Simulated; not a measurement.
## Slab bands of 1T-HfTe2, 3 layers

Aim: the slab bands of 1T-HfTe2, 3 layers, with their weight on the outer layers.

Main program and level: unnamed code; plane-wave DFT, PBEsol-D3(BJ), built-in PAW, in the first sound run; inputs show where later runs differ.

## Step 1: Starting point

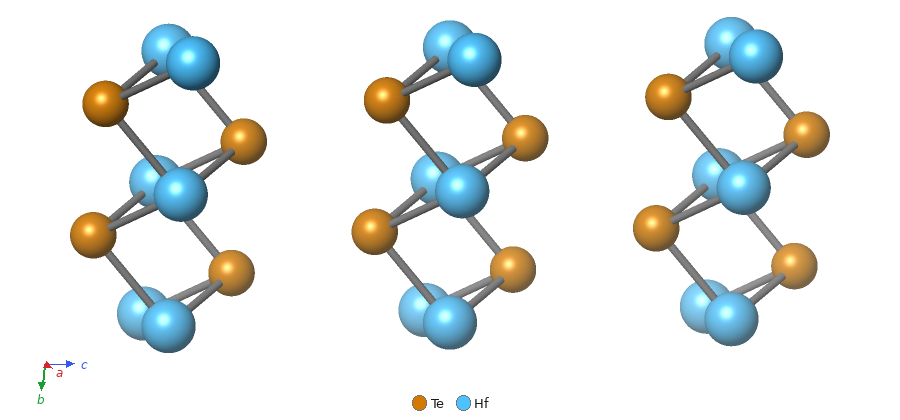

The cell as given, from the side, with the c axis across the page (tellurium orange, hafnium blue). 1×2×1 cells are drawn. Some periodic images of atoms are drawn too.

The cell holds 9 atoms: 6 Te and 3 Hf. Its edges and angles: a = 3.970 Å, b = 3.970 Å, c = 66.979 Å, α = 90.0°, β = 90.0°, γ = 120.0°. Vacuum lies along c.

## Step 2: Relaxing the slab

The starting cell is a guess, so the in-plane lattice and the atoms are relaxed first, with the slab cut off from its images along the normal.

Contents of input.yaml:

```yaml
crystal:
  lattice:
    - [3.97, 0.0, 0.0]
    - [-1.985, 3.438120853, 0.0]
    - [0.0, 0.0, 66.9794419922]
  atoms:
    - { symbol: Te, position: [0.6666666667, 0.3333333333, 0.3657838774] }
    - { symbol: Hf, position: [0.0, 0.0, 0.3940996353] }
    - { symbol: Te, position: [0.3333333333, 0.6666666667, 0.4224153933] }
    - { symbol: Te, position: [0.6666666667, 0.3333333333, 0.4716842421] }
    - { symbol: Hf, position: [0.0, 0.0, 0.5] }
    - { symbol: Te, position: [0.3333333333, 0.6666666667, 0.5283157579] }
    - { symbol: Te, position: [0.6666666667, 0.3333333333, 0.5775846067] }
    - { symbol: Hf, position: [0.0, 0.0, 0.6059003647] }
    - { symbol: Te, position: [0.3333333333, 0.6666666667, 0.6342161226] }
  periodic: [true, true, false]
kpoints:
  mp_grid: { grid: [12, 12, 1] }
hamiltonian:
  xc: pbesol
  dispersion: d3bj
scf:
  occupations: { method: fermi_dirac, width: 0.1 }
  convergence: { dr2_threshold: 1.0e-09 }
relax:
  f_tol: 0.01
  max_steps: 60
  cell: {}
output:
  write_potential: true
  write_density: true
  volumetric_format: npy
```

Started as:

```sh
$ dft run input.yaml --threads 4 --pin off --max-ram 6144MiB --backend cpu --events-out ev --progress --plain --runs-dir out
```

Numbers of over 12 decimals in the logs are rounded to 6 here.

Log:

```text
Warning: relax.cell: scf.convergence.dr2_threshold = 1e-9 eV is looser than the 1.14964673836e-10 eV advised for a relaxation that steers and ends on the stress (1e-10 eV for each atom of the cell: 9, times the square of relax.cell.stress_2d_tol = 0.05 N/m over 28.0 Å (the atoms' height at the walk's start and 5 Å past either face), 1.787e-2 GPa, over a crystal's default 0.05). What an SCF threshold leaves in a stress goes as its square root, and in the free energy as the threshold itself, and one threshold admits the most on a small cell: [figures from the program's tests cut] Set scf.convergence.dr2_threshold to 1.14964673836e-10 eV or tighter. [rest of the remark cut]
Engine: dft, aarch64-unknown-linux-gnu
Pseudopotentials: kind: paw
Pseudopotential: Te, paw, valence charge 16, recommended cutoff 420 eV (normal), Te.paw
Pseudopotential: Hf, paw, valence charge 26, recommended cutoff 420 eV (normal), Hf.paw
Functional definition: PBEsol
  exchange = pbesol_x
  correlation = pbesol_c
Crystal: 9 atoms, lattice volume = 914.225 Å³
Basis set: ecut = 420 eV, 18055 PW (Γ), exchange–correlation on 54×54×900 points (8 copies of the dense FFT grid, shifted against one another)
Bands: 105, of which v1, the nominal top of the filled ones, is band 87 counted from 1 (86 counted from 0)
Symmetry: 12 space group operations
Space group: P-3m1 (ITA 164), of the structure as read, at distance tolerance 9.7e-5 Å
k-points: 19 of 144
Non-local potential: Te, projectors of the file, l = 0: 2, l = 1: 2, l = 2: 2, l = 3: 2
Non-local potential: Hf, projectors of the file, l = 0: 3, l = 1: 2, l = 2: 2, l = 3: 3
PAW form: soft (Blöchl's): semilocal exchange-correlation on the pseudo side does not see the compensation charge
PAW frozen core: Te, regenerated for the run's functional, and the local potential with it (the file was generated under x = pbe(κ = 0.804, μ = 0.219515), c = pbe(β = 0.066725))
PAW frozen core: Hf, regenerated for the run's functional, and the local potential with it (the file was generated under x = pbe(κ = 0.804, μ = 0.219515), c = pbe(β = 0.066725))
PAW one-centre angular grid: Te, 590 points (default); XC on 64 Gauss nodes
PAW one-centre angular grid: Hf, 590 points (default); XC on 64 Gauss nodes
Initial density: superposition of atomic densities (neutral atoms: chi_scale 0, normalization atom), corrected by the library's trained network
Initial wavefunctions: pseudopotential atomic-orbital guess
Functional: x = pbesol(κ = 0.804, μ = 0.123457), c = pbesol(β = 0.046)
SCF iter   1: F=—  HF=-88212.863366 eV  |F-HF|=—  |Δ(HF+E_count)|=         —  Δρ=1.52e-3  dr2=3.29e-2  ethr=1.77e-3  ⟨swp⟩=11.2  Hψ=10737  notcnv=0  defer=11
preconditioner: auto → LDOS  [metal: Δε(μ)=0.050 eV  Ē_g=11.204 eV  σ=0.100 eV  W_gap=0.12  n_scr=170 (ndim 8)  ℏωp=11.7 eV  f_vac=0.678  D(μ)=2.40/eV (n_scr^D=14)  β→1.0]
SCF iter   2: F=—  HF=-88212.866349 eV  |F-HF|=—  |Δ(HF+E_count)|=   2.98e-3  Δρ=9.58e-4  dr2=1.60e-2  ethr=1.89e-5  ⟨swp⟩=3.8  Hψ=4701  notcnv=0  defer=35
SCF iter   3: F=—  HF=-88212.860014 eV  |F-HF|=—  |Δ(HF+E_count)|=   6.33e-3  Δρ=2.11e-4  dr2=6.69e-4  ethr=9.18e-6  ⟨swp⟩=3.0  Hψ=4057  notcnv=0  defer=35
SCF iter   4: F=—  HF=-88212.859910 eV  |F-HF|=—  |Δ(HF+E_count)|=   1.04e-4  Δρ=7.21e-5  dr2=1.84e-4  ethr=3.85e-7  ⟨swp⟩=3.0  Hψ=4285  notcnv=0  defer=35
SCF iter   5: F=—  HF=-88212.859888 eV  |F-HF|=—  |Δ(HF+E_count)|=   2.21e-5  Δρ=1.90e-5  dr2=1.01e-5  ethr=1.06e-7  ⟨swp⟩=3.2  Hψ=3948  notcnv=0  defer=35
SCF iter   6: F=—  HF=-88212.859984 eV  |F-HF|=—  |Δ(HF+E_count)|=   9.63e-5  Δρ=6.44e-6  dr2=3.40e-7  ethr=5.79e-9  ⟨swp⟩=3.0  Hψ=3146  notcnv=0  defer=33
SCF iter   7: F=—  HF=-88212.859985 eV  |F-HF|=—  |Δ(HF+E_count)|=   5.99e-7  Δρ=2.61e-6  dr2=9.62e-8  ethr=1.95e-10  ⟨swp⟩=3.3  Hψ=4517  notcnv=0  defer=31
SCF iter   8: F=—  HF=-88212.859985 eV  |F-HF|=—  |Δ(HF+E_count)|=   3.09e-7  Δρ=8.02e-7  dr2=7.78e-9  ethr=5.53e-11  ⟨swp⟩=2.9  Hψ=3873  notcnv=0  defer=30
SCF iter   9: F=-88212.859985 eV  HF=-88212.859985 eV  |F-HF|=1.94e-8  |Δ(HF+E_count)|=   6.50e-8  Δρ=2.81e-7  dr2=6.84e-10  ethr=1.00e-12  ⟨swp⟩=11.9  Hψ=14160  notcnv=0
SCF 1 converged in 9 iterations: F = -88212.859985 eV  dr2 = 6.84e-10
  greatest PAW one-centre occupation: 0.998 electrons in one spin orbital (limit 2), on the Hf atom at site 7 (counted from 0), in its partial waves of l = 3
relax step   1: F+E_penalty+E_count = -88212.85998533 eV  Δ(F+E_penalty+E_count) = +0.000e0 eV  max|allowed force component| = 1.342e0 eV/Å  Δτ_max = 0.0000 Å  P = -14.988 N/m  Ω = 914.225 Å³  fix = [c, alpha, beta]  reactions: c +0.000 N/m  (9 SCF iters, accepted)
Crystal: 9 atoms, lattice volume = 878.138 Å³
Basis set: ecut = 420 eV, 17359 PW (Γ), exchange–correlation on 54×54×900 points (8 copies of the dense FFT grid, shifted against one another)
Initial density: handed on by an earlier stage of this run
Initial wavefunctions: those handed on with the density
iter 1 solved again at ethr=6.07e-4 eV; its pass at ethr=3.10e-3 eV (dr2=1.06e0 eV) is discarded
SCF iter   1: F=—  HF=-88213.780126 eV  |F-HF|=—  |Δ(HF+E_count)|=         —  Δρ=5.49e-3  dr2=1.07e0  ethr=6.07e-4  ⟨swp⟩=3.4  Hψ=10650  notcnv=0  defer=1
preconditioner: auto → LDOS  [metal: Δε(μ)=0.004 eV  Ē_g=11.526 eV  σ=0.100 eV  W_gap=0.01  n_scr=158 (ndim 8)  ℏωp=11.9 eV  f_vac=0.684  D(μ)=2.34/eV (n_scr^D=14)  β→1.0]
SCF iter   2: F=—  HF=-88213.909899 eV  |F-HF|=—  |Δ(HF+E_count)|=   1.30e-1  Δρ=5.82e-3  dr2=1.84e0  ethr=6.07e-4  ⟨swp⟩=5.8  Hψ=5121  notcnv=0  defer=25
SCF iter   3: F=—  HF=-88213.610472 eV  |F-HF|=—  |Δ(HF+E_count)|=   2.99e-1  Δρ=1.16e-3  dr2=5.23e-2  ethr=6.07e-4  ⟨swp⟩=3.9  Hψ=3630  notcnv=0  defer=62
SCF iter   4: F=—  HF=-88213.602766 eV  |F-HF|=—  |Δ(HF+E_count)|=   7.71e-3  Δρ=1.87e-4  dr2=2.66e-4  ethr=3.01e-5  ⟨swp⟩=3.0  Hψ=3480  notcnv=0  defer=64
SCF iter   5: F=—  HF=-88213.602939 eV  |F-HF|=—  |Δ(HF+E_count)|=   1.73e-4  Δρ=8.47e-5  dr2=1.12e-4  ethr=1.53e-7  ⟨swp⟩=3.9  Hψ=5016  notcnv=0  defer=61
SCF iter   6: F=—  HF=-88213.602930 eV  |F-HF|=—  |Δ(HF+E_count)|=   8.22e-6  Δρ=2.62e-5  dr2=2.24e-5  ethr=6.44e-8  ⟨swp⟩=2.8  Hψ=4084  notcnv=0  defer=61
SCF iter   7: F=—  HF=-88213.602909 eV  |F-HF|=—  |Δ(HF+E_count)|=   2.10e-5  Δρ=1.03e-5  dr2=2.05e-6  ethr=1.29e-8  ⟨swp⟩=3.1  Hψ=3786  notcnv=0  defer=61
SCF iter   8: F=—  HF=-88213.603006 eV  |F-HF|=—  |Δ(HF+E_count)|=   9.68e-5  Δρ=2.91e-6  dr2=1.50e-7  ethr=1.18e-9  ⟨swp⟩=2.8  Hψ=4197  notcnv=0  defer=61
[...]
relax step   4: F+E_penalty+E_count = -88213.95659116 eV  Δ(F+E_penalty+E_count) = -1.115e-1 eV  max|allowed force component| = 1.021e-1 eV/Å  Δτ_max = 0.1953 Å  P = -0.076 N/m  Ω = 826.897 Å³  energy of the carried Pulay correction = +4.986e-3 eV  fix = [c, alpha, beta]  reactions: c -0.000 N/m  (10 SCF iters, accepted)
[...]
relax step   5: F+E_penalty+E_count = -88214.02495801 eV  Δ(F+E_penalty+E_count) = -6.837e-2 eV  max|allowed force component| = 7.836e-2 eV/Å  Δτ_max = 0.1956 Å  P = +0.029 N/m  Ω = 826.842 Å³  energy of the carried Pulay correction = +4.989e-3 eV  fix = [c, alpha, beta]  reactions: c +0.000 N/m  (10 SCF iters, accepted)
[...]
relax step   6: F+E_penalty+E_count = -88214.04358281 eV  Δ(F+E_penalty+E_count) = -1.862e-2 eV  max|allowed force component| = 5.374e-2 eV/Å  Δτ_max = 0.1932 Å  P = +0.215 N/m  Ω = 831.897 Å³  energy of the carried Pulay correction = +4.683e-3 eV  fix = [c, alpha, beta]  reactions: c +0.000 N/m  (10 SCF iters, accepted)
[...]
relax step   7: F+E_penalty+E_count = -88214.04559052 eV  Δ(F+E_penalty+E_count) = -2.008e-3 eV  max|allowed force component| = 2.037e-2 eV/Å  Δτ_max = 0.0359 Å  P = +0.102 N/m  Ω = 834.568 Å³  energy of the carried Pulay correction = +4.521e-3 eV  fix = [c, alpha, beta]  reactions: c +0.000 N/m  (8 SCF iters, accepted)
[...]
relax step   8: F+E_penalty+E_count = -88214.04565511 eV  Δ(F+E_penalty+E_count) = -6.459e-5 eV  max|allowed force component| = 1.027e-3 eV/Å  Δτ_max = 0.0016 Å  P = +0.007 N/m  Ω = 834.644 Å³  energy of the carried Pulay correction = +4.517e-3 eV  fix = [c, alpha, beta]  reactions: c +0.000 N/m  (6 SCF iters, accepted)
Initial wavefunctions: pseudopotential atomic-orbital guess (no wavefunctions were taken with the density)
iter 1 solved again at ethr=5.94e-7 eV; its pass at ethr=3.10e-3 eV (dr2=1.03e-3 eV) is discarded
SCF iter   1: F=—  HF=-88214.041098 eV  |F-HF|=—  |Δ(HF+E_count)|=         —  Δρ=4.76e-5  dr2=2.63e-6  ethr=5.94e-7  ⟨swp⟩=6.7  Hψ=18885  notcnv=0  defer=1
preconditioner: auto → LDOS  [metal: Δε(μ)=0.075 eV  Ē_g=11.541 eV  σ=0.100 eV  W_gap=0.19  n_scr=158 (ndim 8)  ℏωp=12.2 eV  f_vac=0.699  D(μ)=2.57/eV (n_scr^D=14)  β→1.0]
SCF iter   2: F=—  HF=-88214.041192 eV  |F-HF|=—  |Δ(HF+E_count)|=   9.36e-5  Δρ=4.21e-5  dr2=1.16e-5  ethr=1.51e-9  ⟨swp⟩=4.5  Hψ=6248  notcnv=0
SCF iter   3: F=—  HF=-88214.041171 eV  |F-HF|=—  |Δ(HF+E_count)|=   2.11e-5  Δρ=1.40e-5  dr2=2.97e-6  ethr=1.51e-9  ⟨swp⟩=3.8  Hψ=4892  notcnv=0
SCF iter   4: F=—  HF=-88214.041170 eV  |F-HF|=—  |Δ(HF+E_count)|=   1.01e-6  Δρ=2.47e-6  dr2=1.88e-7  ethr=1.51e-9  ⟨swp⟩=2.8  Hψ=4311  notcnv=0
SCF iter   5: F=—  HF=-88214.041170 eV  |F-HF|=—  |Δ(HF+E_count)|=   5.25e-8  Δρ=6.09e-7  dr2=3.06e-9  ethr=1.08e-10  ⟨swp⟩=4.1  Hψ=4745  notcnv=0
iter 6 met the thresholds in force, and the SCF goes on: an eigenvalue changes by 2.99 meV, over its tolerance of 1.04 meV (output.eigenvalues, Limitations)
SCF iter   6: F=-88214.041170 eV  HF=-88214.041170 eV  |F-HF|=1.89e-9  |Δ(HF+E_count)|=   6.81e-9  Δρ=2.20e-7  dr2=1.77e-10  ethr=1.00e-12  ⟨swp⟩=20.9  Hψ=18295  notcnv=0
SCF iter   7: F=-88214.041170 eV  HF=-88214.041170 eV  |F-HF|=1.19e-9  |Δ(HF+E_count)|=   2.82e-9  Δρ=4.77e-8  dr2=2.43e-11  ethr=1.00e-12  ⟨swp⟩=8.9  Hψ=12146  notcnv=0
SCF 9 converged in 7 iterations: F = -88214.041170 eV  dr2 = 2.43e-11
  greatest PAW one-centre occupation: 0.998 electrons in one spin orbital (limit 2), on the Te atom at site 5 (counted from 0), in its partial waves of l = 2
relax step   9: F+E_penalty+E_count = -88214.04116952 eV  Δ(F+E_penalty+E_count) = +4.486e-3 eV  max|allowed force component| = 1.259e-3 eV/Å  Δτ_max = 0.0000 Å  P = -0.004 N/m  Ω = 834.644 Å³  fix = [c, alpha, beta]  reactions: c -0.000 N/m  stress off target by 4.17e-3 N/m on what of the cell is left free  SCF on the basis re-selected at this cell (its energy is not comparable with the rows above)  (7 SCF iters)
basis re-selected at this cell: Δ(F+E_penalty+E_count) = +4.486e-3 eV, ΔP = -0.012 N/m vs the last step (what re-selecting the basis moved, of the pressure what is left beyond the Pulay correction that the steps carried, after the strain that the cell walked since its last selection, with what the two solves' SCF thresholds leave and, on support functions, any second-order correction that the steps lacked; it is no m [...]
SCF converged after 7 iterations
an eigenvalue changed by more than its tolerance at an iteration that met the thresholds in force, so the SCF went on 1 time: the last check found none over its tolerance
Free energy (F): -88214.041170 eV
Harris-Foulkes:  -88214.041170 eV  (|F-HF|=1.19e-9)
Internal energy: -88213.954622 eV  (E = F + TS)
E sigma→0 (E₀):  -88213.997896 eV
Entropy (-TS):   -0.086548 eV (-9.616 meV/atom)
Fermi energy:    -4.779319 eV
--- Per-component energies (eV) ---
  E_band       = -4703.376325
  E_kinetic    = 2361.075175
  E_local      = -2328989.125081  (includes V_loc(G=0)·N_el)
  E_nonlocal   = -5561.407065
  E_hartree    = 1163466.110087
  E_xc         = -1636.451204
  E_vxc        = -1427.340862  (∫ρ·V_xc dr)
  E_paw        = -47929.217363  (= ΣΔE_a)
  E_vpaw       = 1981.202953  (= ΣTr[D̂ρ^β])
  E_aug_tail   = -0.001151  (compensation charges beyond the density's cutoff)
  E_ewald      = 1130072.846497
  E_disp       = -3.786682  (pairwise vdW)
  E_core_change = 6.002166  (= ΣΔE_core)
  E_smearing   = -0.086548  (= −TS)
  E_closure    = 0.000000  (closes the sum)
  Σ components = -88214.041170   (vs F -88214.041170, Δ=0.00e0)
--- Forces (eV/Å), atoms counted from 1 ---
  atom   1  Te    -0.00000000    -0.00000000    -0.00026772
  atom   2  Hf     0.00000000     0.00000000    -0.00054735
  atom   3  Te     0.00000000     0.00000000     0.00078029
  atom   4  Te     0.00000000    -0.00000000    -0.00125922
  atom   5  Hf     0.00000000     0.00000000     0.00000000
  atom   6  Te     0.00000000     0.00000000     0.00125922
  atom   7  Te     0.00000000    -0.00000000    -0.00078029
  atom   8  Hf    -0.00000000    -0.00000000     0.00054735
  atom   9  Te    -0.00000000     0.00000000     0.00026772
  max |Σ_I F_I| component: 2.31e-18 eV/Å
--- 2D stress c σ (N/m, compression-positive) ---
       -0.004174      -0.000000      -0.000000
       -0.000000      -0.004174      -0.000000
       -0.000000      -0.000000      -0.000000
  P = ½ c Tr σ = -0.0042 N/m
--- Band table (eV; the first three rows and the last of 19) ---
  k-point 0: bands = [... 83 lower, -4.0907, -4.0535, -4.0535, -3.9227, -3.9227, -3.6788, -3.6788, -3.6342, ... 14 higher]
  k-point 1: bands = [... 83 lower, -4.8603, -4.7416, -4.5227, -4.4070, -4.0166, -3.6779, -3.6463, -3.3192, ... 14 higher]
  k-point 2: bands = [... 83 lower, -5.2835, -5.1367, -5.0497, -4.9227, -4.1897, -3.9697, -3.8987, -3.1484, ... 14 higher]
  k-point 18: bands = [... 83 lower, -7.0392, -7.0392, -6.8370, -6.8370, -2.9788, -2.9788, -2.8916, -2.8022, ... 14 higher]
  the weakly bound empty levels are not read free of the cell's end (no_gap_told)
--- Relaxed structure (8 steps of the walk, 8 accepted, 1 SCFs on fresh bases) ---
  F+E_penalty+E_count = -88214.04116952 eV   max|allowed force component| = 1.259e-3 eV/Å   (the final SCF, on the basis selected at the relaxed cell)
  cell:  # Å, volume = 834.6435 Å³
    - [3.793276, 0.0, 0]
    - [-1.896638, 3.285073, 0]
    - [0, 0, 66.9794419922]
  atoms:
    - { symbol: Te, position: [0.666667, 0.333333, 0.376951] }
    - { symbol: Hf, position: [0, 0, 0.404075] }
    - { symbol: Te, position: [0.333333, 0.666667, 0.430989] }
    - { symbol: Te, position: [0.666667, 0.333333, 0.473090] }
    - { symbol: Hf, position: [0, 0, 0.5] }
    - { symbol: Te, position: [0.333333, 0.666667, 0.526910] }
    - { symbol: Te, position: [0.666667, 0.333333, 0.569011] }
    - { symbol: Hf, position: [0, 0, 0.595925] }
    - { symbol: Te, position: [0.333333, 0.666667, 0.623049] }
```

It took 9.8 min on 4 threads of Arm Neoverse N1, shared host; peak memory 2.9 GiB; 39 min of CPU time.

Relaxation path:

```
step  energy less that of the first step (eV)  largest force component (eV/Å)  volume (Å³)
   1                                   0.0000                          1.3424       914.23
   2                                  -0.7430                          0.5562       878.14
   3                                  -0.9851                          0.1206       846.55
   4                                  -1.0966                          0.1021       826.90
   5                                  -1.1650                          0.0784       826.84
   6                                  -1.1836                          0.0537       831.90
   7                                  -1.1856                          0.0204       834.57
   8                                  -1.1857                          0.0010       834.64
  9*                                  -1.1812                          0.0013       834.64
```

Relaxation steps marked * repeat the geometry before them on a plane-wave basis chosen anew for their cell, so energy and pressure can jump there.

The run keeps the 12 symmetry operations that it works with, so distortions that break them were not tested.

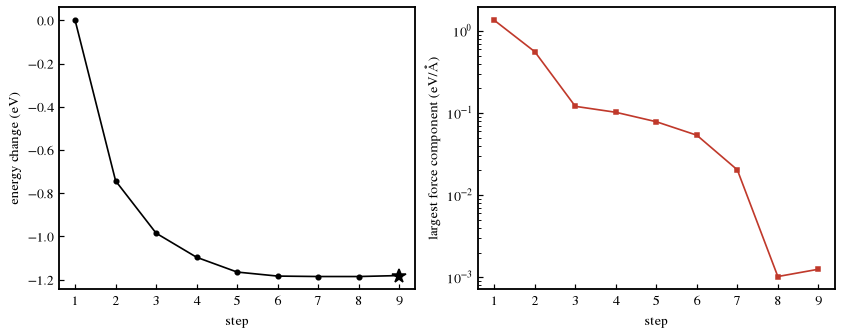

Energy and largest force along the relaxation. Stars mark steps on a basis chosen anew.

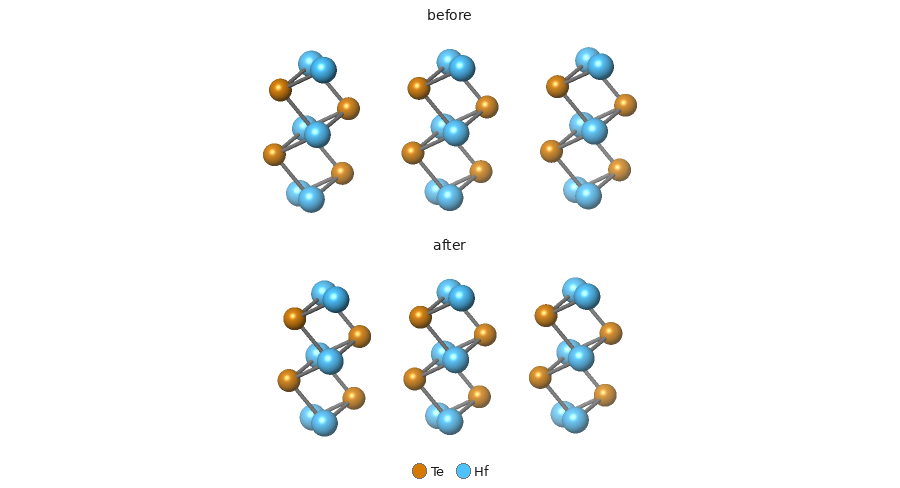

The structure before and after the relaxation, drawn at the same scale.

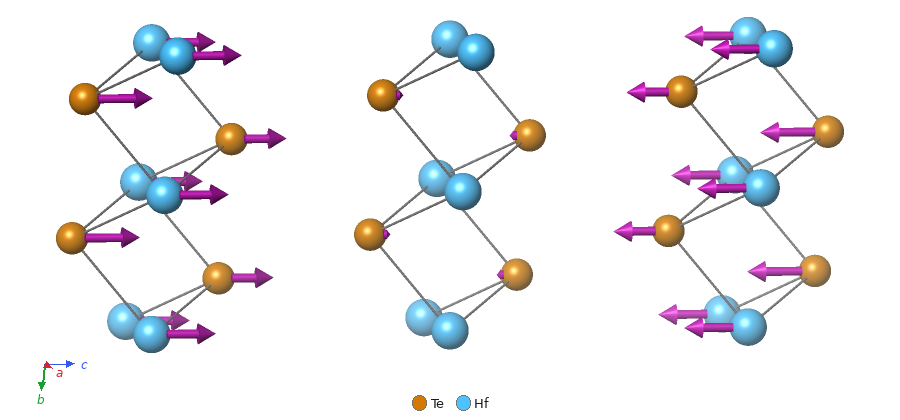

Displacements in the relaxation, exaggerated, measured against the changing cell; the longest in the cell stands for 0.75 Å. 1×2×1 cells are drawn. Some periodic images of atoms are drawn too.

```
cell as run  before  after  change
      a (Å)   3.970  3.793  -4.5 %
      b (Å)   3.970  3.793  -4.5 %
```

The atoms that moved most (Å, along periodic axes as changes of fractional coordinates times the final cell, across vacuum about the mean position):

```
atom     dx     dy      dz  length
 Te1  0.000  0.000   0.748   0.748
 Te9  0.000  0.000  -0.748   0.748
 Hf8  0.000  0.000  -0.668   0.668
 Hf2  0.000  0.000   0.668   0.668
 Te3  0.000  0.000   0.574   0.574
 Te7  0.000  0.000  -0.574   0.574
 Te4  0.000  0.000   0.094   0.094
 Te6  0.000  0.000  -0.094   0.094
```

Final coordinates:

```cif
data_structure
_symmetry_space_group_name_H-M 'P 1'
_symmetry_Int_Tables_number 1
_cell_length_a 3.7933
_cell_length_b 3.7933
_cell_length_c 66.9794
_cell_angle_alpha 90.000
_cell_angle_beta 90.000
_cell_angle_gamma 120.000
_cell_volume 834.64
loop_
_atom_site_label
_atom_site_type_symbol
_atom_site_fract_x
_atom_site_fract_y
_atom_site_fract_z
_atom_site_occupancy
Te1 Te 0.66667 0.33333 0.37695 1
Hf2 Hf 0.00000 0.00000 0.40408 1
Te3 Te 0.33333 0.66667 0.43099 1
Te4 Te 0.66667 0.33333 0.47309 1
Hf5 Hf 0.00000 0.00000 0.50000 1
Te6 Te 0.33333 0.66667 0.52691 1
Te7 Te 0.66667 0.33333 0.56901 1
Hf8 Hf 0.00000 0.00000 0.59592 1
Te9 Te 0.33333 0.66667 0.62305 1
```

This step gave:

* energy at zero smearing: -88213.9979 eV

The lattice constant a goes from 3.970 to 3.793 Å.

(Part 1 of 3 ends here.)

[Logs are printed without paths, hosts, clocks, repeated set-up lines and the standing remarks that a program may print on its own settings, such as how far it seeks lower states.]

[Hosts, paths, dates, database ids (printed as entryN), source tags and the programs' standing remarks are cut or masked in the printed files.]

[Maps of the electrostatic potential energy from the program leave out the sawtooth potential of an applied field or a dipole correction, so their vacuum need not be flat; planar profiles and work functions include it.]
